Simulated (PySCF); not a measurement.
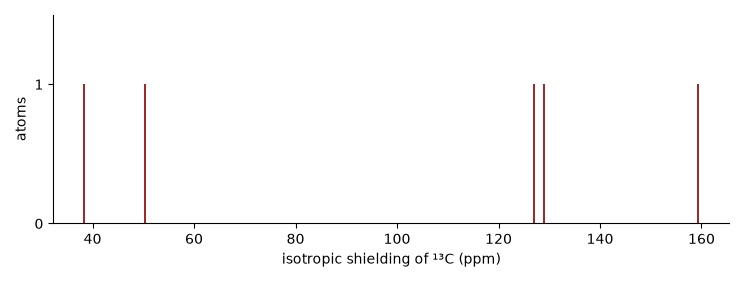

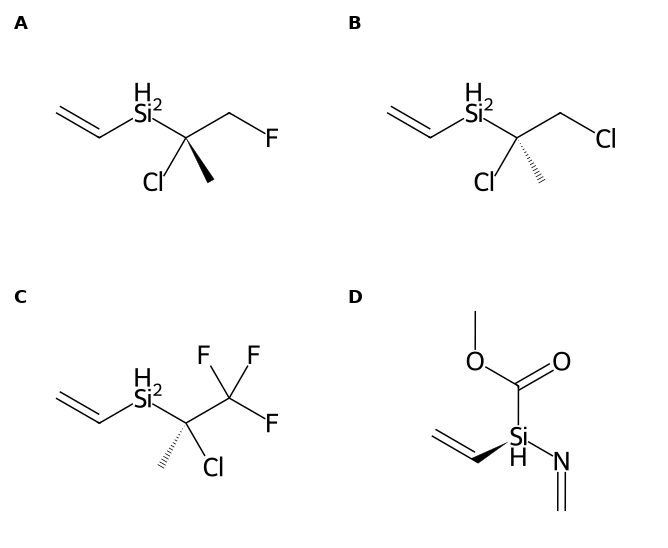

The sticks are computed shieldings of one of the molecules, for one fixed geometry (GFN2-xTB) with near-equal lines merged to their mean. Low shielding means a high chemical shift. Method: GIAO PBE0/pcSseg-1 NMR shielding, non-relativistic, gas phase (PySCF 2.14.0).

**Which molecule gives this pattern?**

B, `C=C[SiH2][C@](C)(Cl)CCl`. Its 5 C atoms give lines at 38.3, 50.4, 127.0, 129.0, 159.4 ppm.

The geometry is semi-empirical. Around Si such bond lengths and angles can be off by a tenth of an ångström or more and by several degrees, and values that hang on the shape move with them.

Cost: 4 timed runs behind this (PBE0/pcSseg-1 NMR shielding; inputs of 18 atoms) needed 33 to 45 s of wall time each, on one thread of Arm Neoverse V1 or Arm Neoverse V2. The hosts were shared, so the times are rough.
